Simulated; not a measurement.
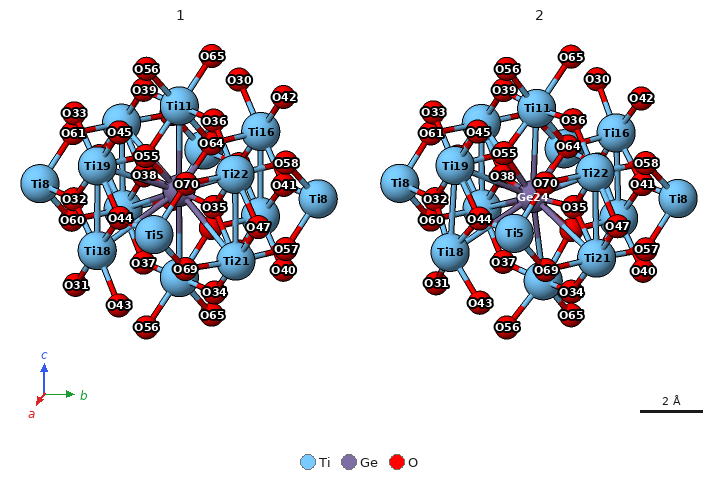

Two geometries of a defect cell of composition Ti23GeO47 (cell charge −1), drawn at one scale. One is the start of a relaxation, the other its converged end. A ball-and-stick model of the atoms within 5.0 Å of the atom that moves most (axes of the cell of the calculation (origin shifted)), seen from a free direction.

Level of theory: DFT, PBEsol, PAW, plane waves. Settings: plane-wave cutoff 420 eV; k-point mesh 1 × 1 × 1; mesh shifted by (0.25, 0.25, 0.25); collinear spin; atoms relaxed in a fixed cell; force threshold 0.03 eV/Å; at most 80 steps.

Question: Which of the two is the end point?

Answer: Structure 2 is the relaxed one. After 7 geometry steps the energy has fallen by 1.569 eV per cell of the calculation. The largest force component goes from 1.6 to 0.027 eV/Å. The Ge atom moves most: 0.28 Å along [1 −1 −1]. Largest moves by element: Ge 0.28 Å, Ti 0.24 Å, O 0.14 Å. The cell stays as it was. Among the contacts that change: O–Ti 1.954 → 1.769 Å, O–Ti 1.974 → 1.829 Å, Ge–O 1.872 → 2.012 Å, Ge–O 1.956 → 2.096 Å. Bond angles that change, for instance: Ti–O–Ge 133.7° → 122.0°, Ti–O–Ti 130.5° → 137.6°, Ti–O–Ge 128.9° → 135.5°.

Limits of the set-up: the cell is charged, on a uniform background, and energies carry no finite-size correction.

The PBEsol relaxation behind this (71 atoms in its input) took 11 s on one NVIDIA GB200 GPU, with 8 threads of Arm Neoverse V2. Command: `dft run in.yaml --threads 8 --pin off --max-ram 118750MiB --runs-dir r --events-out ev --progress --plain --backend cuda --devices 0, --max-vram 170GiB`. The host was shared with other jobs. The program was a development build.
